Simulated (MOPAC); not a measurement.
# Si3NH9: geometry relaxation (part 1 of 2)

The run: geometry relaxation of Si3NH9. Method and program: PM7-, closed shell (MOPAC 23.2.5).

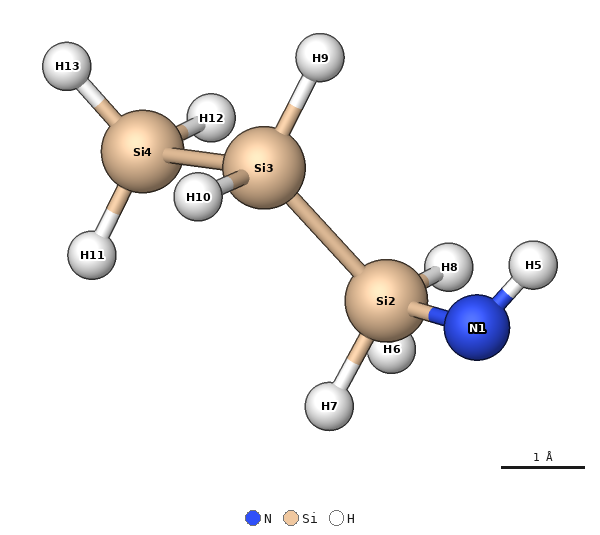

Figure 1. The starting structure (ball-and-stick view, seen at a tilt; atoms are numbered from 1 in the order of the input). Bond lengths as drawn: H–N 1.03 Å, H–Si 1.06 to 1.54 Å, N–Si 1.65 Å and Si–Si 2.27 to 2.31 Å.

### Key numbers

- outcome: converged
- heat of formation: 13.20 kcal/mol
- basis functions: 40
- largest force: 0.003 eV/Å
- HOMO: −10.02 eV
- LUMO: −1.22 eV
- dipole moment: 1.91 D
- hardware: 1 thread of Arm Neoverse N1, 98 GiB of memory available, shared host
- wall time: 0.73 s
- peak memory: 0.071 GiB

MOPAC's energies along a path are heats of formation.

### The input (calc.mop)
```
PM7- CYCLES=200 GNORM=0.2 THREADS=1 AUX(PRECISION=6)


N -1.188700 1 2.289900 1 -0.717800 1
Si -0.774700 1 0.694900 1 -0.765800 1
Si 0.732300 1 0.129900 1 0.836700 1
Si 1.219000 1 -2.098600 1 0.500700 1
H -1.776900 1 2.520200 1 0.092500 1
H -1.200619 1 0.119365 1 -1.542739 1
H -0.226400 1 0.449100 1 -2.123500 1
H -1.992500 1 -0.039100 1 -0.595000 1
H 0.211100 1 0.389700 1 2.256600 1
H 2.030500 1 0.913900 1 0.740500 1
H 1.680700 1 -2.345300 1 -0.837300 1
H -0.102200 1 -2.869100 1 0.657700 1
H 2.069400 1 -2.610600 1 1.481800 1
```

Launched with:
```bash
mopac calc.mop
```

### The program's output
```
MOPAC v23.2.5
PM7- CALCULATION RESULTS

 *  PM7        - The PM7 Hamiltonian to be used
 *  THREADS=1  - MULTI-THREADING NOT USED
 *  CYCLES=    - DO A MAXIMUM OF 200 STEPS
 *  GNORM      - EXIT WHEN GRADIENT NORM DROPS BELOW 0.200
 *  AUX        - OUTPUT AUXILIARY INFORMATION
PM7- CYCLES=200 GNORM=0.2 THREADS=1 AUX(PRECISION=6)

   ATOM   CHEMICAL          X               Y               Z
  NUMBER   SYMBOL      (ANGSTROMS)     (ANGSTROMS)     (ANGSTROMS)

     1       N         -1.18870000  *   2.28990000  *  -0.71780000  *
     2      Si         -0.77470000  *   0.69490000  *  -0.76580000  *
     3      Si          0.73230000  *   0.12990000  *   0.83670000  *
     4      Si          1.21900000  *  -2.09860000  *   0.50070000  *
     5       H         -1.77690000  *   2.52020000  *   0.09250000  *
     6       H         -1.20061900  *   0.11936500  *  -1.54273900  *
     7       H         -0.22640000  *   0.44910000  *  -2.12350000  *
     8       H         -1.99250000  *  -0.03910000  *  -0.59500000  *
     9       H          0.21110000  *   0.38970000  *   2.25660000  *
    10       H          2.03050000  *   0.91390000  *   0.74050000  *
    11       H          1.68070000  *  -2.34530000  *  -0.83730000  *
    12       H         -0.10220000  *  -2.86910000  *   0.65770000  *
    13       H          2.06940000  *  -2.61060000  *   1.48180000  *

          CARTESIAN COORDINATES

    NO.       ATOM           X           Y           Z

     1         N         -1.1887      2.2899     -0.7178
     2        Si         -0.7747      0.6949     -0.7658
     3        Si          0.7323      0.1299      0.8367
     4        Si          1.2190     -2.0986      0.5007
     5         H         -1.7769      2.5202      0.0925
     6         H         -1.2006      0.1194     -1.5427
     7         H         -0.2264      0.4491     -2.1235
     8         H         -1.9925     -0.0391     -0.5950
     9         H          0.2111      0.3897      2.2566
    10         H          2.0305      0.9139      0.7405
    11         H          1.6807     -2.3453     -0.8373
    12         H         -0.1022     -2.8691      0.6577
    13         H          2.0694     -2.6106      1.4818

           Empirical Formula: H9 N Si3  =    13 atoms

      MOLECULAR POINT GROUP   :   C1

      RHF CALCULATION, NO. OF DOUBLY OCCUPIED LEVELS = 13

          Geometry optimization using EF

          DIAGONAL MATRIX USED AS START HESSIAN
```

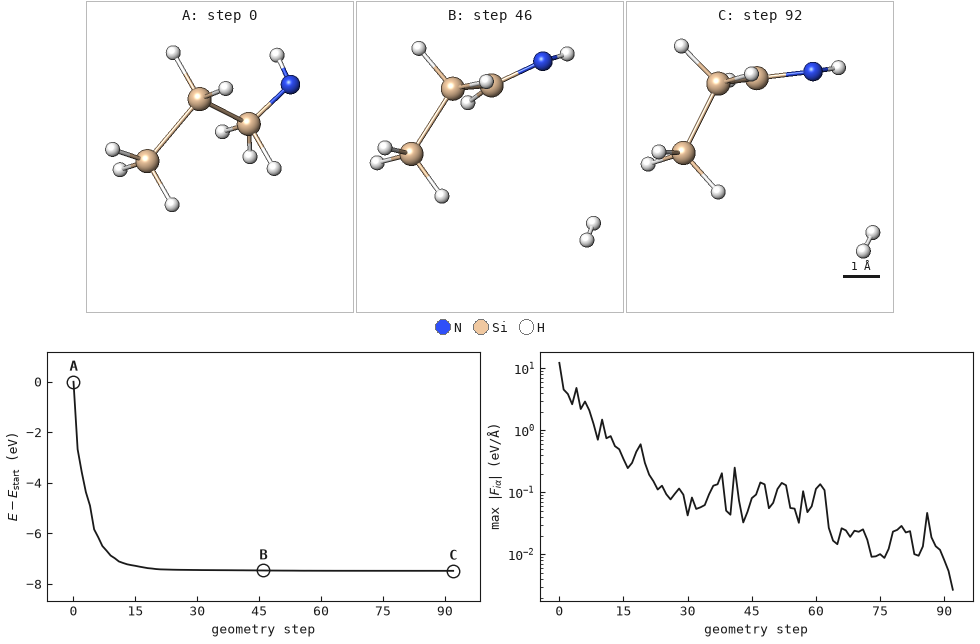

Figure 2. Frames of the relaxation (ball-and-stick view, seen at a tilt) above the curves, on which the letters mark them (steps are counted from 0).

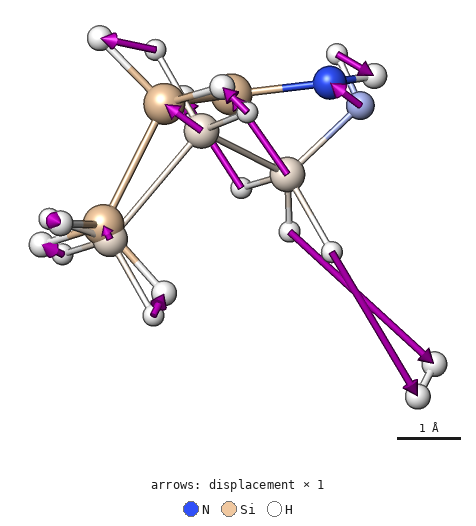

Figure 3. Start (faint) and end (solid) with the displacements as pink arrows, at true length (ball-and-stick view, seen at a tilt). The two geometries are laid on each other by the best rigid fit. The atom that moves furthest after the best rigid fit is H6 (3.15 Å). Largest moves by element: H 3.15 Å, Si 1.58 Å, N 0.68 Å. Distances before and after: Si2–H6 1.057 → 5.435 Å, Si2–H7 1.485 → 5.690 Å, H6–H7 1.181 → 0.760 Å, Si3–Si4 2.306 → 2.204 Å. New bonds form: H6–H7 (1.18 → 0.76 Å). Bonds break: Si2–H6 (1.06 → 5.43 Å), Si2–H7 (1.48 → 5.69 Å). Among the angles that change: Si2–N1–H5 112.6° → 132.3°, N1–Si2–H8 106.2° → 125.6°, Si2–Si3–Si4 106.1° → 115.2°. Over 92 geometry steps the energy falls by 7.477 eV. The largest force component goes from 12 to 0.0027 eV/Å. (Atoms are counted from 1 in the order of the input.)

```
 CYCLE:     1 TIME:   0.012 TIME LEFT:  2.00D  GRAD.:   514.782 HEAT:  185.6361
 CYCLE:     2 TIME:   0.008 TIME LEFT:  2.00D  GRAD.:   211.726 HEAT:  124.0564
 CYCLE:     3 TIME:   0.008 TIME LEFT:  2.00D  GRAD.:   164.146 HEAT:  103.2083
 CYCLE:     4 TIME:   0.008 TIME LEFT:  2.00D  GRAD.:   119.480 HEAT:  84.98091
 CYCLE:     5 TIME:   0.008 TIME LEFT:  2.00D  GRAD.:   197.050 HEAT:  72.62412
 CYCLE:     6 TIME:   0.008 TIME LEFT:  2.00D  GRAD.:    99.584 HEAT:  51.01988
 CYCLE:     7 TIME:   0.008 TIME LEFT:  2.00D  GRAD.:   140.754 HEAT:  43.79827
 CYCLE:     8 TIME:   0.004 TIME LEFT:  2.00D  GRAD.:   118.884 HEAT:  35.82070
 CYCLE:     9 TIME:   0.008 TIME LEFT:  2.00D  GRAD.:    70.273 HEAT:  31.62004
 CYCLE:    10 TIME:   0.008 TIME LEFT:  2.00D  GRAD.:    37.968 HEAT:  27.13705
 CYCLE:    11 TIME:   0.008 TIME LEFT:  2.00D  GRAD.:    71.848 HEAT:  24.69648
 CYCLE:    12 TIME:   0.008 TIME LEFT:  2.00D  GRAD.:    44.961 HEAT:  21.75184
 CYCLE:    13 TIME:   0.008 TIME LEFT:  2.00D  GRAD.:    42.850 HEAT:  20.38163
 CYCLE:    14 TIME:   0.008 TIME LEFT:  2.00D  GRAD.:    39.869 HEAT:  19.16273
 CYCLE:    15 TIME:   0.008 TIME LEFT:  2.00D  GRAD.:    28.330 HEAT:  18.39740
 CYCLE:    16 TIME:   0.004 TIME LEFT:  2.00D  GRAD.:    15.660 HEAT:  17.75584
 CYCLE:    17 TIME:   0.008 TIME LEFT:  2.00D  GRAD.:    14.344 HEAT:  16.99797
 CYCLE:    18 TIME:   0.008 TIME LEFT:  2.00D  GRAD.:    16.895 HEAT:  16.32348
 CYCLE:    19 TIME:   0.008 TIME LEFT:  2.00D  GRAD.:    23.265 HEAT:  15.65682
 CYCLE:    20 TIME:   0.008 TIME LEFT:  2.00D  GRAD.:    30.684 HEAT:  15.29956
 CYCLE:    21 TIME:   0.004 TIME LEFT:  2.00D  GRAD.:    13.746 HEAT:  14.82647
 CYCLE:    22 TIME:   0.008 TIME LEFT:  2.00D  GRAD.:    10.089 HEAT:  14.54915
 CYCLE:    23 TIME:   0.008 TIME LEFT:  2.00D  GRAD.:     7.198 HEAT:  14.44136
 CYCLE:    24 TIME:   0.004 TIME LEFT:  2.00D  GRAD.:     6.788 HEAT:  14.34133
 CYCLE:    25 TIME:   0.008 TIME LEFT:  2.00D  GRAD.:     7.642 HEAT:  14.24027
 CYCLE:    26 TIME:   0.008 TIME LEFT:  2.00D  GRAD.:     5.760 HEAT:  14.16496
 CYCLE:    27 TIME:   0.008 TIME LEFT:  2.00D  GRAD.:     4.285 HEAT:  14.11202
 CYCLE:    28 TIME:   0.004 TIME LEFT:  2.00D  GRAD.:     4.492 HEAT:  14.07365
 CYCLE:    29 TIME:   0.008 TIME LEFT:  2.00D  GRAD.:     4.599 HEAT:  14.03579
 CYCLE:    30 TIME:   0.008 TIME LEFT:  2.00D  GRAD.:     4.080 HEAT:  13.98697
 CYCLE:    31 TIME:   0.004 TIME LEFT:  2.00D  GRAD.:     3.445 HEAT:  13.95537
 CYCLE:    32 TIME:   0.008 TIME LEFT:  2.00D  GRAD.:     3.572 HEAT:  13.89902
 CYCLE:    33 TIME:   0.008 TIME LEFT:  2.00D  GRAD.:     3.162 HEAT:  13.87978
 CYCLE:    34 TIME:   0.008 TIME LEFT:  2.00D  GRAD.:     3.084 HEAT:  13.85638
 CYCLE:    35 TIME:   0.004 TIME LEFT:  2.00D  GRAD.:     3.090 HEAT:  13.84001
 CYCLE:    36 TIME:   0.008 TIME LEFT:  2.00D  GRAD.:     4.183 HEAT:  13.81201
 CYCLE:    37 TIME:   0.008 TIME LEFT:  2.00D  GRAD.:     4.931 HEAT:  13.78904
 CYCLE:    38 TIME:   0.008 TIME LEFT:  2.00D  GRAD.:     7.439 HEAT:  13.77476
 CYCLE:    39 TIME:   0.008 TIME LEFT:  2.00D  GRAD.:     8.829 HEAT:  13.75303
 CYCLE:    40 TIME:   0.004 TIME LEFT:  2.00D  GRAD.:     3.186 HEAT:  13.72218
 CYCLE:    41 TIME:   0.008 TIME LEFT:  2.00D  GRAD.:     2.753 HEAT:  13.69808
 CYCLE:    42 TIME:   0.016 TIME LEFT:  2.00D  GRAD.:    12.051 HEAT:  13.68795
 CYCLE:    43 TIME:   0.008 TIME LEFT:  2.00D  GRAD.:     4.823 HEAT:  13.65116
 CYCLE:    44 TIME:   0.004 TIME LEFT:  2.00D  GRAD.:     2.095 HEAT:  13.62803
 CYCLE:    45 TIME:   0.008 TIME LEFT:  2.00D  GRAD.:     3.024 HEAT:  13.59734
 CYCLE:    46 TIME:   0.008 TIME LEFT:  2.00D  GRAD.:     3.268 HEAT:  13.55655
 CYCLE:    47 TIME:   0.008 TIME LEFT:  2.00D  GRAD.:     3.484 HEAT:  13.52707
 CYCLE:    48 TIME:   0.008 TIME LEFT:  2.00D  GRAD.:     6.355 HEAT:  13.47562
 CYCLE:    49 TIME:   0.012 TIME LEFT:  2.00D  GRAD.:     5.255 HEAT:  13.47105
 CYCLE:    50 TIME:   0.008 TIME LEFT:  2.00D  GRAD.:     3.109 HEAT:  13.44659
 CYCLE:    51 TIME:   0.008 TIME LEFT:  2.00D  GRAD.:     3.750 HEAT:  13.42787
 CYCLE:    52 TIME:   0.008 TIME LEFT:  2.00D  GRAD.:     4.264 HEAT:  13.40635
 CYCLE:    53 TIME:   0.004 TIME LEFT:  2.00D  GRAD.:     6.250 HEAT:  13.39077
 CYCLE:    54 TIME:   0.008 TIME LEFT:  2.00D  GRAD.:     5.880 HEAT:  13.38098
 CYCLE:    55 TIME:   0.008 TIME LEFT:  2.00D  GRAD.:     3.228 HEAT:  13.35329
 CYCLE:    56 TIME:   0.008 TIME LEFT:  2.00D  GRAD.:     2.564 HEAT:  13.31649
 CYCLE:    57 TIME:   0.008 TIME LEFT:  2.00D  GRAD.:     2.117 HEAT:  13.29914
 CYCLE:    58 TIME:   0.004 TIME LEFT:  2.00D  GRAD.:     5.168 HEAT:  13.30497
 CYCLE:    59 TIME:   0.008 TIME LEFT:  2.00D  GRAD.:     2.787 HEAT:  13.28891
 CYCLE:    60 TIME:   0.008 TIME LEFT:  2.00D  GRAD.:     2.441 HEAT:  13.28118
 CYCLE:    61 TIME:   0.016 TIME LEFT:  2.00D  GRAD.:     4.516 HEAT:  13.27460
 CYCLE:    62 TIME:   0.008 TIME LEFT:  2.00D  GRAD.:     5.021 HEAT:  13.26458
 CYCLE:    63 TIME:   0.004 TIME LEFT:  2.00D  GRAD.:     5.640 HEAT:  13.26259
 CYCLE:    64 TIME:   0.008 TIME LEFT:  2.00D  GRAD.:     1.283 HEAT:  13.24862
 CYCLE:    65 TIME:   0.008 TIME LEFT:  2.00D  GRAD.:     0.910 HEAT:  13.24678
 CYCLE:    66 TIME:   0.008 TIME LEFT:  2.00D  GRAD.:     0.805 HEAT:  13.24410
 CYCLE:    67 TIME:   0.004 TIME LEFT:  2.00D  GRAD.:     1.043 HEAT:  13.24282
 CYCLE:    68 TIME:   0.008 TIME LEFT:  2.00D  GRAD.:     1.340 HEAT:  13.23987
 CYCLE:    69 TIME:   0.008 TIME LEFT:  2.00D  GRAD.:     1.186 HEAT:  13.23636
 CYCLE:    70 TIME:   0.008 TIME LEFT:  2.00D  GRAD.:     0.951 HEAT:  13.23388
 CYCLE:    71 TIME:   0.008 TIME LEFT:  2.00D  GRAD.:     0.776 HEAT:  13.23274
 CYCLE:    72 TIME:   0.004 TIME LEFT:  2.00D  GRAD.:     1.571 HEAT:  13.23144
 CYCLE:    73 TIME:   0.008 TIME LEFT:  2.00D  GRAD.:     0.828 HEAT:  13.22948
 CYCLE:    74 TIME:   0.008 TIME LEFT:  2.00D  GRAD.:     0.387 HEAT:  13.22821
 CYCLE:    75 TIME:   0.008 TIME LEFT:  2.00D  GRAD.:     0.520 HEAT:  13.22737
 CYCLE:    76 TIME:   0.004 TIME LEFT:  2.00D  GRAD.:     0.534 HEAT:  13.22688
 CYCLE:    77 TIME:   0.008 TIME LEFT:  2.00D  GRAD.:     0.612 HEAT:  13.22612
 CYCLE:    78 TIME:   0.008 TIME LEFT:  2.00D  GRAD.:     0.784 HEAT:  13.22509
 CYCLE:    79 TIME:   0.008 TIME LEFT:  2.00D  GRAD.:     1.273 HEAT:  13.22246
 CYCLE:    80 TIME:   0.008 TIME LEFT:  2.00D  GRAD.:     1.308 HEAT:  13.22094
 CYCLE:    81 TIME:   0.008 TIME LEFT:  2.00D  GRAD.:     1.102 HEAT:  13.21955
 CYCLE:    82 TIME:   0.004 TIME LEFT:  2.00D  GRAD.:     0.885 HEAT:  13.21866
 CYCLE:    83 TIME:   0.008 TIME LEFT:  2.00D  GRAD.:     1.223 HEAT:  13.21704
 CYCLE:    84 TIME:   0.008 TIME LEFT:  2.00D  GRAD.:     0.506 HEAT:  13.21553
 CYCLE:    85 TIME:   0.008 TIME LEFT:  2.00D  GRAD.:     0.655 HEAT:  13.21453
 CYCLE:    86 TIME:   0.008 TIME LEFT:  2.00D  GRAD.:     0.780 HEAT:  13.21371
 CYCLE:    87 TIME:   0.008 TIME LEFT:  2.00D  GRAD.:     2.881 HEAT:  13.21617
 CYCLE:    88 TIME:   0.008 TIME LEFT:  2.00D  GRAD.:     1.168 HEAT:  13.21104
 CYCLE:    89 TIME:   0.008 TIME LEFT:  2.00D  GRAD.:     0.989 HEAT:  13.20898
 CYCLE:    90 TIME:   0.008 TIME LEFT:  2.00D  GRAD.:     0.697 HEAT:  13.20572
 CYCLE:    91 TIME:   0.008 TIME LEFT:  2.00D  GRAD.:     0.496 HEAT:  13.20413
 CYCLE:    92 TIME:   0.008 TIME LEFT:  2.00D  GRAD.:     0.308 HEAT:  13.20331
 CYCLE:    93 TIME:   0.004 TIME LEFT:  2.00D  GRAD.:     0.127 HEAT:  13.20351

     GRADIENT =  0.12737 IS LESS THAN CUTOFF =  0.20000

 -------------------------------------------------------------------------------
 PM7- CYCLES=200 GNORM=0.2 THREADS=1 AUX(PRECISION=6)

     GEOMETRY OPTIMISED USING EIGENVECTOR FOLLOWING (EF).
     SCF FIELD WAS ACHIEVED

                              PM7- CALCULATION

          FINAL HEAT OF FORMATION =         13.20350 KCAL/MOL =      55.24345 KJ/MOL

          COSMO AREA              =        185.75 SQUARE ANGSTROMS
          COSMO VOLUME            =        172.85 CUBIC ANGSTROMS

          GRADIENT NORM           =          0.12737          =       0.03533 PER ATOM
          IONIZATION POTENTIAL    =         10.015505 EV
          HOMO LUMO ENERGIES (EV) =        -10.016 -1.223
          NO. OF FILLED LEVELS    =         13
          MOLECULAR WEIGHT        =        107.3343         POINT GROUP:  C1

          MOLECULAR DIMENSIONS (Angstroms)

            Atom       Atom       Distance
            H     9    H     7     7.92448
            H    13    H     5     6.44822
            H     8    H    10     3.77283

          SCF CALCULATIONS        =         97

          WALL-CLOCK TIME         =      0.703 SECONDS
          COMPUTATION TIME        =      0.702 SECONDS

   ATOM   CHEMICAL          X               Y               Z
  NUMBER   SYMBOL      (ANGSTROMS)     (ANGSTROMS)     (ANGSTROMS)
```
